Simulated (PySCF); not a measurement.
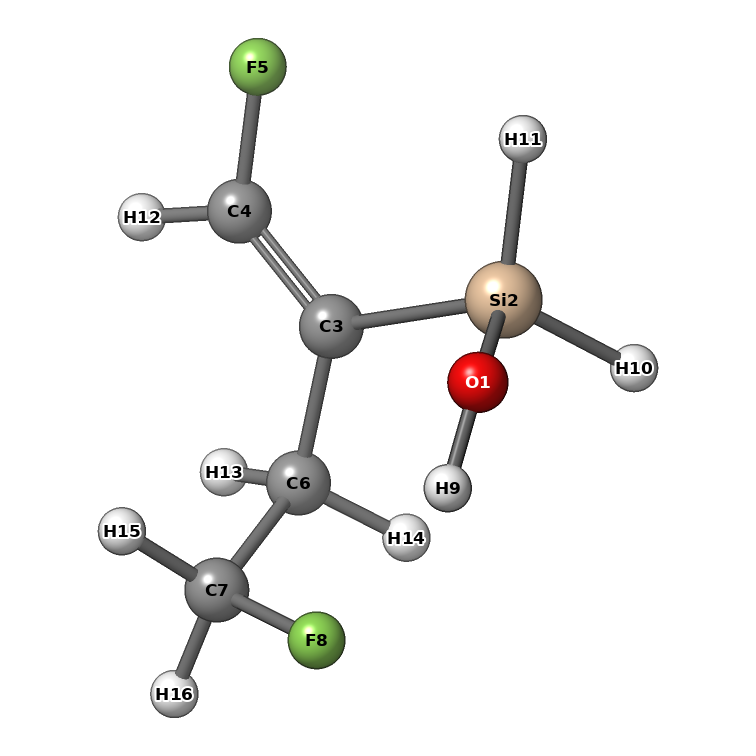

The geometry was computed by an optimisation with GFN2-xTB. No frequency run is at hand to confirm it as a minimum. Properties computed with B3LYP/pcJ-1 indirect spin-spin coupling, non-relativistic, gas phase (PySCF 2.14.0). Isotopes: 13C, 19F, 1H, 17O, 29Si.

Give the spin–spin coupling constants of these pairs, with the number of bonds between them: O1/Si2, Si2/C3, Si2/H11, C3/F5, F5/H12, C6/F8, F8/H15, F8/H16, Si2/C7, Si2/H12, Si2/H14, F8/H14, F8/H13.

| pair | bonds apart | J (Hz) |
| --- | --- | --- |
| O1, Si2 | 1 | −26.0 |
| Si2, C3 | 1 | −59.6 |
| Si2, H11 | 1 | −263.7 |
| C3, F5 | 2 | 16.1 |
| F5, H12 | 2 | 94.9 |
| C6, F8 | 2 | 17.8 |
| F8, H15 | 2 | 52.7 |
| F8, H16 | 2 | 57.1 |
| Si2, C7 | 3 | −0.7 |
| Si2, H12 | 3 | −8.2 |
| Si2, H14 | 3 | −4.6 |
| F8, H14 | 3 | 20.3 |
| F8, H13 | 3 | 49.9 |

Density functionals are unreliable for couplings to fluorine, so those rows may be far off.

The geometry is semi-empirical. Around Si such bond lengths and angles can be off by a tenth of an ångström or more and by several degrees, and values that hang on the shape move with them.

Run time: the B3LYP/pcJ-1 indirect spin-spin coupling run behind this (16 atoms in its input) took 1.8 min on one thread of Arm Neoverse V1, with a peak memory of 1.3 GiB. The host was shared, so the time is rough.
